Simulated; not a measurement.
**Molecular dynamics of AlHCl2 (part 1 of 5)**

- system: AlHCl2
- method: RKS r2SCAN-D4/6-31G*

It belongs to a series of runs on one base structure; here: dynamics from the highest image of the converged band. Figures and captions count atoms from 1; the log counts them from 0 in places.

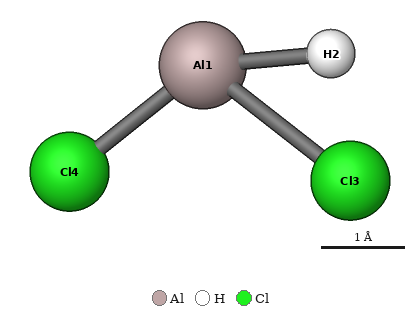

The starting structure (ball-and-stick view, seen at a tilt; atoms are numbered from 1 in the order of the input). Sticks mark near contacts.

### Input
```yaml
crystal:
  periodic: [false, false, false]
  atoms:
    - { symbol: Al, position_ang: [-0.426161, 0.0, 0.571822] }
    - { symbol: H, position_ang: [1.079118, 0.0, 1.390768] }
    - { symbol: Cl, position_ang: [2.116935, 0.0, 0.125407] }
    - { symbol: Cl, position_ang: [-1.403092, 0.0, -1.298799] }
basis:
  gaussian: { orbitals: "6-31G*" }
hamiltonian:
  xc: r2scan
  dispersion: d4
md:
  timestep: 0.5
  n_steps: 200
  ensemble: nve
  temperature: 100.0
  initial_velocities: maxwell_boltzmann
  seed: 9677
```

Command:
```bash
dft run input.yaml --threads 1 --pin off --max-ram 2048MiB --backend cpu --events-out ev --progress --plain --runs-dir out
```

### Output
```
Engine: dft, aarch64-unknown-linux-gnu
Functional definition: r2SCAN
  parameter k0 = 0.174
  parameter k1 = 0.065
  parameter a1 = 4.9479
  exchange = r2scan_x(k0 = k0, k1 = k1, a1 = a1)
  correlation = r2scan_c
702 factors; their error is unknown
mean field evaluation 1: about -31654.1956 eV, gradient 1.8e1 eV
mean field evaluation 2: about -31648.9053 eV, gradient 4.2e1 eV
mean field evaluation 4: about -31655.4103 eV, gradient 2.9e0 eV
mean field evaluation 8: about -31655.4429 eV, gradient 4.1e-2 eV
mean field evaluation 16: about -31655.4235 eV, gradient 6.7e-5 eV
mean field -31655.42352815 eV, -1163.3153578427 hartree, gradient 6.7e-5 eV, S^2 0.000000; 0 other end points of the search recorded, 0 dependent functions left out
the calculation of the forces begins
reference -31655.42353778 eV, -1163.3153581967 hartree; 24, 24 occupied and 35, 35 virtual orbitals, 702 factors
md step     0: t =     0.00 fs  T =   100.0 K  F+E_penalty+E_count = -31655.44335759 eV  E_kin = 0.025852 eV  conserved = -31655.41750560 eV  (27 SCF iters)
these checks for a lower state are left out or cut short: starts, cluster_reference, orbital_swaps, neighbouring_geometries, increment
702 factors; their error is unknown
mean field -31655.42364458 eV, -1163.3153621216 hartree, gradient 1.4e-5 eV, S^2 0.000000; 0 other end points of the search recorded, 0 dependent functions left out
the calculation of the forces begins
reference -31655.42365421 eV, -1163.3153624756 hartree; 24, 24 occupied and 35, 35 virtual orbitals, 702 factors
md step     1: t =     0.50 fs  T =   100.6 K  F+E_penalty+E_count = -31655.44351578 eV  E_kin = 0.026010 eV  conserved = -31655.41750617 eV  (24 SCF iters)
[... from here on the SCF iterations and repeated set-up lines of each step are left out, up to the last step ...]
md step     2: t =     1.00 fs  T =    99.9 K  F+E_penalty+E_count = -31655.44332066 eV  E_kin = 0.025815 eV  conserved = -31655.41750529 eV  (24 SCF iters)
md step     3: t =     1.50 fs  T =    97.8 K  F+E_penalty+E_count = -31655.44278548 eV  E_kin = 0.025282 eV  conserved = -31655.41750309 eV  (24 SCF iters)
md step     4: t =     2.00 fs  T =    94.6 K  F+E_penalty+E_count = -31655.44194477 eV  E_kin = 0.024445 eV  conserved = -31655.41749957 eV  (24 SCF iters)
md step     5: t =     2.50 fs  T =    90.3 K  F+E_penalty+E_count = -31655.44085190 eV  E_kin = 0.023357 eV  conserved = -31655.41749536 eV  (24 SCF iters)
md step     6: t =     3.00 fs  T =    85.4 K  F+E_penalty+E_count = -31655.43957378 eV  E_kin = 0.022083 eV  conserved = -31655.41749057 eV  (24 SCF iters)
md step     7: t =     3.50 fs  T =    80.1 K  F+E_penalty+E_count = -31655.43818688 eV  E_kin = 0.020701 eV  conserved = -31655.41748552 eV  (24 SCF iters)
md step     8: t =     4.00 fs  T =    74.6 K  F+E_penalty+E_count = -31655.43677199 eV  E_kin = 0.019291 eV  conserved = -31655.41748052 eV  (24 SCF iters)
md step     9: t =     4.50 fs  T =    69.4 K  F+E_penalty+E_count = -31655.43540929 eV  E_kin = 0.017933 eV  conserved = -31655.41747585 eV  (25 SCF iters)
md step    10: t =     5.00 fs  T =    64.6 K  F+E_penalty+E_count = -31655.43417373 eV  E_kin = 0.016702 eV  conserved = -31655.41747177 eV  (25 SCF iters)
md step    11: t =     5.50 fs  T =    60.6 K  F+E_penalty+E_count = -31655.43313085 eV  E_kin = 0.015662 eV  conserved = -31655.41746849 eV  (25 SCF iters)
md step    12: t =     6.00 fs  T =    57.5 K  F+E_penalty+E_count = -31655.43233337 eV  E_kin = 0.014867 eV  conserved = -31655.41746618 eV  (24 SCF iters)
md step    13: t =     6.50 fs  T =    55.5 K  F+E_penalty+E_count = -31655.43181848 eV  E_kin = 0.014354 eV  conserved = -31655.41746494 eV  (23 SCF iters)
md step    14: t =     7.00 fs  T =    54.7 K  F+E_penalty+E_count = -31655.43160603 eV  E_kin = 0.014141 eV  conserved = -31655.41746488 eV  (24 SCF iters)
md step    15: t =     7.50 fs  T =    55.1 K  F+E_penalty+E_count = -31655.43169746 eV  E_kin = 0.014232 eV  conserved = -31655.41746592 eV  (23 SCF iters)
md step    16: t =     8.00 fs  T =    56.5 K  F+E_penalty+E_count = -31655.43207598 eV  E_kin = 0.014608 eV  conserved = -31655.41746805 eV  (24 SCF iters)
md step    17: t =     8.50 fs  T =    58.9 K  F+E_penalty+E_count = -31655.43270736 eV  E_kin = 0.015236 eV  conserved = -31655.41747114 eV  (24 SCF iters)
md step    18: t =     9.00 fs  T =    62.1 K  F+E_penalty+E_count = -31655.43354178 eV  E_kin = 0.016067 eV  conserved = -31655.41747505 eV  (24 SCF iters)
md step    19: t =     9.50 fs  T =    65.9 K  F+E_penalty+E_count = -31655.43451649 eV  E_kin = 0.017037 eV  conserved = -31655.41747956 eV  (24 SCF iters)
md step    20: t =    10.00 fs  T =    69.9 K  F+E_penalty+E_count = -31655.43555927 eV  E_kin = 0.018075 eV  conserved = -31655.41748442 eV  (24 SCF iters)
md step    21: t =    10.50 fs  T =    73.9 K  F+E_penalty+E_count = -31655.43659253 eV  E_kin = 0.019103 eV  conserved = -31655.41748934 eV  (24 SCF iters)
md step    22: t =    11.00 fs  T =    77.5 K  F+E_penalty+E_count = -31655.43753793 eV  E_kin = 0.020044 eV  conserved = -31655.41749402 eV  (27 SCF iters)
md step    23: t =    11.50 fs  T =    80.5 K  F+E_penalty+E_count = -31655.43832139 eV  E_kin = 0.020823 eV  conserved = -31655.41749814 eV  (25 SCF iters)
md step    24: t =    12.00 fs  T =    82.7 K  F+E_penalty+E_count = -31655.43887830 eV  E_kin = 0.021377 eV  conserved = -31655.41750158 eV  (24 SCF iters)
md step    25: t =    12.50 fs  T =    83.8 K  F+E_penalty+E_count = -31655.43915790 eV  E_kin = 0.021654 eV  conserved = -31655.41750383 eV  (25 SCF iters)
md step    26: t =    13.00 fs  T =    83.6 K  F+E_penalty+E_count = -31655.43912827 eV  E_kin = 0.021624 eV  conserved = -31655.41750459 eV  (24 SCF iters)
md step    27: t =    13.50 fs  T =    82.3 K  F+E_penalty+E_count = -31655.43877994 eV  E_kin = 0.021276 eV  conserved = -31655.41750378 eV  (24 SCF iters)
md step    28: t =    14.00 fs  T =    79.8 K  F+E_penalty+E_count = -31655.43812821 eV  E_kin = 0.020627 eV  conserved = -31655.41750135 eV  (23 SCF iters)
md step    29: t =    14.50 fs  T =    76.3 K  F+E_penalty+E_count = -31655.43721417 eV  E_kin = 0.019717 eV  conserved = -31655.41749734 eV  (23 SCF iters)
md step    30: t =    15.00 fs  T =    72.0 K  F+E_penalty+E_count = -31655.43610396 eV  E_kin = 0.018612 eV  conserved = -31655.41749191 eV  (24 SCF iters)
md step    31: t =    15.50 fs  T =    67.3 K  F+E_penalty+E_count = -31655.43488610 eV  E_kin = 0.017401 eV  conserved = -31655.41748535 eV  (24 SCF iters)
md step    32: t =    16.00 fs  T =    62.6 K  F+E_penalty+E_count = -31655.43366689 eV  E_kin = 0.016189 eV  conserved = -31655.41747805 eV  (24 SCF iters)
md step    33: t =    16.50 fs  T =    58.4 K  F+E_penalty+E_count = -31655.43256411 eV  E_kin = 0.015094 eV  conserved = -31655.41747047 eV  (24 SCF iters)
md step    34: t =    17.00 fs  T =    55.1 K  F+E_penalty+E_count = -31655.43169945 eV  E_kin = 0.014236 eV  conserved = -31655.41746313 eV  (24 SCF iters)
md step    35: t =    17.50 fs  T =    53.1 K  F+E_penalty+E_count = -31655.43119026 eV  E_kin = 0.013734 eV  conserved = -31655.41745656 eV  (24 SCF iters)
md step    36: t =    18.00 fs  T =    53.0 K  F+E_penalty+E_count = -31655.43114124 eV  E_kin = 0.013690 eV  conserved = -31655.41745112 eV  (24 SCF iters)
md step    37: t =    18.50 fs  T =    54.9 K  F+E_penalty+E_count = -31655.43163776 eV  E_kin = 0.014190 eV  conserved = -31655.41744730 eV  (24 SCF iters)
md step    38: t =    19.00 fs  T =    59.2 K  F+E_penalty+E_count = -31655.43274016 eV  E_kin = 0.015295 eV  conserved = -31655.41744519 eV  (24 SCF iters)
md step    39: t =    19.50 fs  T =    65.9 K  F+E_penalty+E_count = -31655.43448173 eV  E_kin = 0.017037 eV  conserved = -31655.41744474 eV  (31 SCF iters)
md step    40: t =    20.00 fs  T =    75.1 K  F+E_penalty+E_count = -31655.43686934 eV  E_kin = 0.019424 eV  conserved = -31655.41744552 eV  (32 SCF iters)
md step    41: t =    20.50 fs  T =    86.8 K  F+E_penalty+E_count = -31655.43988834 eV  E_kin = 0.022441 eV  conserved = -31655.41744739 eV  (32 SCF iters)
md step    42: t =    21.00 fs  T =   100.8 K  F+E_penalty+E_count = -31655.44350908 eV  E_kin = 0.026060 eV  conserved = -31655.41744954 eV  (33 SCF iters)
md step    43: t =    21.50 fs  T =   117.0 K  F+E_penalty+E_count = -31655.44769757 eV  E_kin = 0.030246 eV  conserved = -31655.41745111 eV  (28 SCF iters)
md step    44: t =    22.00 fs  T =   135.3 K  F+E_penalty+E_count = -31655.45242771 eV  E_kin = 0.034976 eV  conserved = -31655.41745157 eV  (32 SCF iters)
md step    45: t =    22.50 fs  T =   155.7 K  F+E_penalty+E_count = -31655.45769291 eV  E_kin = 0.040243 eV  conserved = -31655.41744970 eV  (32 SCF iters)
md step    46: t =    23.00 fs  T =   178.2 K  F+E_penalty+E_count = -31655.46352036 eV  E_kin = 0.046075 eV  conserved = -31655.41744541 eV  (32 SCF iters)
md step    47: t =    23.50 fs  T =   203.2 K  F+E_penalty+E_count = -31655.46998033 eV  E_kin = 0.052542 eV  conserved = -31655.41743783 eV  (32 SCF iters)
md step    48: t =    24.00 fs  T =   231.2 K  F+E_penalty+E_count = -31655.47719690 eV  E_kin = 0.059770 eV  conserved = -31655.41742651 eV  (32 SCF iters)
md step    49: t =    24.50 fs  T =   262.8 K  F+E_penalty+E_count = -31655.48535495 eV  E_kin = 0.067944 eV  conserved = -31655.41741130 eV  (31 SCF iters)
md step    50: t =    25.00 fs  T =   299.1 K  F+E_penalty+E_count = -31655.49470440 eV  E_kin = 0.077312 eV  conserved = -31655.41739192 eV  (31 SCF iters)
md step    51: t =    25.50 fs  T =   341.2 K  F+E_penalty+E_count = -31655.50556286 eV  E_kin = 0.088194 eV  conserved = -31655.41736850 eV  (31 SCF iters)
md step    52: t =    26.00 fs  T =   390.6 K  F+E_penalty+E_count = -31655.51831499 eV  E_kin = 0.100974 eV  conserved = -31655.41734120 eV  (31 SCF iters)
md step    53: t =    26.50 fs  T =   449.1 K  F+E_penalty+E_count = -31655.53341012 eV  E_kin = 0.116100 eV  conserved = -31655.41731052 eV  (32 SCF iters)
md step    54: t =    27.00 fs  T =   518.6 K  F+E_penalty+E_count = -31655.55135692 eV  E_kin = 0.134080 eV  conserved = -31655.41727688 eV  (31 SCF iters)
md step    55: t =    27.50 fs  T =   601.4 K  F+E_penalty+E_count = -31655.57271659 eV  E_kin = 0.155476 eV  conserved = -31655.41724070 eV  (32 SCF iters)
md step    56: t =    28.00 fs  T =   699.7 K  F+E_penalty+E_count = -31655.59809487 eV  E_kin = 0.180892 eV  conserved = -31655.41720319 eV  (30 SCF iters)
md step    57: t =    28.50 fs  T =   816.0 K  F+E_penalty+E_count = -31655.62812971 eV  E_kin = 0.210965 eV  conserved = -31655.41716506 eV  (31 SCF iters)
md step    58: t =    29.00 fs  T =   952.9 K  F+E_penalty+E_count = -31655.66347907 eV  E_kin = 0.246352 eV  conserved = -31655.41712746 eV  (31 SCF iters)
md step    59: t =    29.50 fs  T =  1112.9 K  F+E_penalty+E_count = -31655.70480475 eV  E_kin = 0.287713 eV  conserved = -31655.41709161 eV  (31 SCF iters)
md step    60: t =    30.00 fs  T =  1298.5 K  F+E_penalty+E_count = -31655.75275328 eV  E_kin = 0.335694 eV  conserved = -31655.41705945 eV  (31 SCF iters, 3 dispersion substeps)
md step    61: t =    30.50 fs  T =  1512.1 K  F+E_penalty+E_count = -31655.80793192 eV  E_kin = 0.390899 eV  conserved = -31655.41703264 eV  (29 SCF iters, 3 dispersion substeps)
md step    62: t =    31.00 fs  T =  1755.7 K  F+E_penalty+E_count = -31655.87088493 eV  E_kin = 0.453872 eV  conserved = -31655.41701275 eV  (31 SCF iters, 3 dispersion substeps)
md step    63: t =    31.50 fs  T =  2031.1 K  F+E_penalty+E_count = -31655.94206904 eV  E_kin = 0.525067 eV  conserved = -31655.41700171 eV  (31 SCF iters, 3 dispersion substeps)
md step    64: t =    32.00 fs  T =  2339.6 K  F+E_penalty+E_count = -31656.02182368 eV  E_kin = 0.604821 eV  conserved = -31655.41700281 eV  (31 SCF iters, 3 dispersion substeps)
md step    65: t =    32.50 fs  T =  2681.8 K  F+E_penalty+E_count = -31656.11032705 eV  E_kin = 0.693307 eV  conserved = -31655.41701977 eV  (31 SCF iters, 3 dispersion substeps)
md step    66: t =    33.00 fs  T =  3057.7 K  F+E_penalty+E_count = -31656.20754166 eV  E_kin = 0.790484 eV  conserved = -31655.41705762 eV  (31 SCF iters, 3 dispersion substeps)
md step    67: t =    33.50 fs  T =  3466.0 K  F+E_penalty+E_count = -31656.31314637 eV  E_kin = 0.896023 eV  conserved = -31655.41712359 eV  (31 SCF iters, 3 dispersion substeps)
md step    68: t =    34.00 fs  T =  3903.8 K  F+E_penalty+E_count = -31656.42644193 eV  E_kin = 1.009218 eV  conserved = -31655.41722423 eV  (31 SCF iters, 3 dispersion substeps)
md step    69: t =    34.50 fs  T =  4366.8 K  F+E_penalty+E_count = -31656.54626546 eV  E_kin = 1.128902 eV  conserved = -31655.41736336 eV  (30 SCF iters, 3 dispersion substeps)
md step    70: t =    35.00 fs  T =  4848.4 K  F+E_penalty+E_count = -31656.67094121 eV  E_kin = 1.253401 eV  conserved = -31655.41754025 eV  (29 SCF iters, 3 dispersion substeps)
md step    71: t =    35.50 fs  T =  5340.2 K  F+E_penalty+E_count = -31656.79828787 eV  E_kin = 1.380537 eV  conserved = -31655.41775060 eV  (27 SCF iters, 3 dispersion substeps)
md step    72: t =    36.00 fs  T =  5832.1 K  F+E_penalty+E_count = -31656.92569025 eV  E_kin = 1.507706 eV  conserved = -31655.41798443 eV  (28 SCF iters, 3 dispersion substeps)
md step    73: t =    36.50 fs  T =  6312.9 K  F+E_penalty+E_count = -31657.05023659 eV  E_kin = 1.632006 eV  conserved = -31655.41823093 eV  (28 SCF iters, 3 dispersion substeps)
md step    74: t =    37.00 fs  T =  6771.0 K  F+E_penalty+E_count = -31657.16889878 eV  E_kin = 1.750427 eV  conserved = -31655.41847179 eV  (28 SCF iters, 3 dispersion substeps)
md step    75: t =    37.50 fs  T =  7195.1 K  F+E_penalty+E_count = -31657.27877201 eV  E_kin = 1.860080 eV  conserved = -31655.41869184 eV  (27 SCF iters, 3 dispersion substeps)
md step    76: t =    38.00 fs  T =  7575.5 K  F+E_penalty+E_count = -31657.37730046 eV  E_kin = 1.958425 eV  conserved = -31655.41887525 eV  (28 SCF iters, 3 dispersion substeps)
md step    77: t =    38.50 fs  T =  7904.5 K  F+E_penalty+E_count = -31657.46247747 eV  E_kin = 2.043464 eV  conserved = -31655.41901304 eV  (28 SCF iters, 3 dispersion substeps)
md step    78: t =    39.00 fs  T =  8176.9 K  F+E_penalty+E_count = -31657.53298124 eV  E_kin = 2.113886 eV  conserved = -31655.41909556 eV  (28 SCF iters, 3 dispersion substeps)
md step    79: t =    39.50 fs  T =  8390.6 K  F+E_penalty+E_count = -31657.58825723 eV  E_kin = 2.169132 eV  conserved = -31655.41912563 eV  (28 SCF iters, 3 dispersion substeps)
md step    80: t =    40.00 fs  T =  8546.3 K  F+E_penalty+E_count = -31657.62848450 eV  E_kin = 2.209378 eV  conserved = -31655.41910639 eV  (28 SCF iters, 3 dispersion substeps)
md step    81: t =    40.50 fs  T =  8647.0 K  F+E_penalty+E_count = -31657.65448176 eV  E_kin = 2.235432 eV  conserved = -31655.41904946 eV  (26 SCF iters, 3 dispersion substeps)
md step    82: t =    41.00 fs  T =  8697.9 K  F+E_penalty+E_count = -31657.66754878 eV  E_kin = 2.248584 eV  conserved = -31655.41896443 eV  (28 SCF iters, 3 dispersion substeps)
md step    83: t =    41.50 fs  T =  8705.1 K  F+E_penalty+E_count = -31657.66930543 eV  E_kin = 2.250443 eV  conserved = -31655.41886262 eV  (28 SCF iters, 3 dispersion substeps)
md step    84: t =    42.00 fs  T =  8675.5 K  F+E_penalty+E_count = -31657.66153288 eV  E_kin = 2.242780 eV  conserved = -31655.41875321 eV  (28 SCF iters, 3 dispersion substeps)
md step    85: t =    42.50 fs  T =  8616.0 K  F+E_penalty+E_count = -31657.64604477 eV  E_kin = 2.227400 eV  conserved = -31655.41864474 eV  (29 SCF iters, 3 dispersion substeps)
md step    86: t =    43.00 fs  T =  8533.3 K  F+E_penalty+E_count = -31657.62457866 eV  E_kin = 2.206036 eV  conserved = -31655.41854262 eV  (29 SCF iters, 3 dispersion substeps)
md step    87: t =    43.50 fs  T =  8433.7 K  F+E_penalty+E_count = -31657.59871987 eV  E_kin = 2.180269 eV  conserved = -31655.41845100 eV  (29 SCF iters, 3 dispersion substeps)
md step    88: t =    44.00 fs  T =  8322.3 K  F+E_penalty+E_count = -31657.56986136 eV  E_kin = 2.151489 eV  conserved = -31655.41837197 eV  (27 SCF iters, 3 dispersion substeps)
md step    89: t =    44.50 fs  T =  8204.0 K  F+E_penalty+E_count = -31657.53919383 eV  E_kin = 2.120888 eV  conserved = -31655.41830569 eV  (29 SCF iters, 3 dispersion substeps)
md step    90: t =    45.00 fs  T =  8082.4 K  F+E_penalty+E_count = -31657.50771125 eV  E_kin = 2.089460 eV  conserved = -31655.41825107 eV  (29 SCF iters, 3 dispersion substeps)
md step    91: t =    45.50 fs  T =  7960.7 K  F+E_penalty+E_count = -31657.47621839 eV  E_kin = 2.058009 eV  conserved = -31655.41820971 eV  (28 SCF iters, 3 dispersion substeps)
md step    92: t =    46.00 fs  T =  7841.3 K  F+E_penalty+E_count = -31657.44531598 eV  E_kin = 2.027134 eV  conserved = -31655.41818248 eV  (28 SCF iters, 3 dispersion substeps)
md step    93: t =    46.50 fs  T =  7725.6 K  F+E_penalty+E_count = -31657.41539648 eV  E_kin = 1.997229 eV  conserved = -31655.41816763 eV  (28 SCF iters, 3 dispersion substeps)
md step    94: t =    47.00 fs  T =  7614.5 K  F+E_penalty+E_count = -31657.38666145 eV  E_kin = 1.968495 eV  conserved = -31655.41816650 eV  (28 SCF iters, 3 dispersion substeps)
md step    95: t =    47.50 fs  T =  7507.9 K  F+E_penalty+E_count = -31657.35912612 eV  E_kin = 1.940952 eV  conserved = -31655.41817364 eV  (28 SCF iters, 3 dispersion substeps)
md step    96: t =    48.00 fs  T =  7405.5 K  F+E_penalty+E_count = -31657.33266010 eV  E_kin = 1.914470 eV  conserved = -31655.41819049 eV  (27 SCF iters, 3 dispersion substeps)
md step    97: t =    48.50 fs  T =  7306.1 K  F+E_penalty+E_count = -31657.30699440 eV  E_kin = 1.888777 eV  conserved = -31655.41821759 eV  (28 SCF iters, 3 dispersion substeps)
md step    98: t =    49.00 fs  T =  7208.2 K  F+E_penalty+E_count = -31657.28171232 eV  E_kin = 1.863458 eV  conserved = -31655.41825442 eV  (28 SCF iters, 3 dispersion substeps)
md step    99: t =    49.50 fs  T =  7109.5 K  F+E_penalty+E_count = -31657.25624681 eV  E_kin = 1.837943 eV  conserved = -31655.41830341 eV  (26 SCF iters, 3 dispersion substeps)
md step   100: t =    50.00 fs  T =  7007.2 K  F+E_penalty+E_count = -31657.22987514 eV  E_kin = 1.811512 eV  conserved = -31655.41836341 eV  (26 SCF iters, 3 dispersion substeps)
md step   101: t =    50.50 fs  T =  6898.1 K  F+E_penalty+E_count = -31657.20174131 eV  E_kin = 1.783308 eV  conserved = -31655.41843311 eV  (28 SCF iters, 3 dispersion substeps)
md step   102: t =    51.00 fs  T =  6778.5 K  F+E_penalty+E_count = -31657.17088305 eV  E_kin = 1.752372 eV  conserved = -31655.41851090 eV  (28 SCF iters, 3 dispersion substeps)
md step   103: t =    51.50 fs  T =  6644.1 K  F+E_penalty+E_count = -31657.13622391 eV  E_kin = 1.717621 eV  conserved = -31655.41860280 eV  (28 SCF iters, 3 dispersion substeps)
md step   104: t =    52.00 fs  T =  6490.0 K  F+E_penalty+E_count = -31657.09650167 eV  E_kin = 1.677791 eV  conserved = -31655.41871054 eV  (28 SCF iters, 3 dispersion substeps)
md step   105: t =    52.50 fs  T =  6310.5 K  F+E_penalty+E_count = -31657.05022336 eV  E_kin = 1.631385 eV  conserved = -31655.41883806 eV  (29 SCF iters, 3 dispersion substeps)
md step   106: t =    53.00 fs  T =  6098.7 K  F+E_penalty+E_count = -31656.99561453 eV  E_kin = 1.576632 eV  conserved = -31655.41898280 eV  (29 SCF iters, 3 dispersion substeps)
md step   107: t =    53.50 fs  T =  5846.7 K  F+E_penalty+E_count = -31656.93063093 eV  E_kin = 1.511489 eV  conserved = -31655.41914213 eV  (29 SCF iters, 3 dispersion substeps)
md step   108: t =    54.00 fs  T =  5546.0 K  F+E_penalty+E_count = -31656.85305504 eV  E_kin = 1.433755 eV  conserved = -31655.41929984 eV  (29 SCF iters, 3 dispersion substeps)
md step   109: t =    54.50 fs  T =  5188.5 K  F+E_penalty+E_count = -31656.76077268 eV  E_kin = 1.341342 eV  conserved = -31655.41943110 eV  (29 SCF iters, 3 dispersion substeps)
md step   110: t =    55.00 fs  T =  4768.4 K  F+E_penalty+E_count = -31656.65221705 eV  E_kin = 1.232728 eV  conserved = -31655.41948942 eV  (29 SCF iters, 3 dispersion substeps)
md step   111: t =    55.50 fs  T =  4284.7 K  F+E_penalty+E_count = -31656.52710668 eV  E_kin = 1.107693 eV  conserved = -31655.41941327 eV  (29 SCF iters, 3 dispersion substeps)
md step   112: t =    56.00 fs  T =  3745.5 K  F+E_penalty+E_count = -31656.38741815 eV  E_kin = 0.968297 eV  conserved = -31655.41912136 eV  (29 SCF iters, 3 dispersion substeps)
md step   113: t =    56.50 fs  T =  3171.7 K  F+E_penalty+E_count = -31656.23851707 eV  E_kin = 0.819959 eV  conserved = -31655.41855781 eV  (29 SCF iters, 3 dispersion substeps)
```

Timing: the r2SCAN-D4/6-31G* dynamics run behind this (4 atoms in its input) took 9 min of wall time on one thread of Arm Neoverse V2, with a peak memory of 0.12 GiB. The host was shared, and the program was a development build.
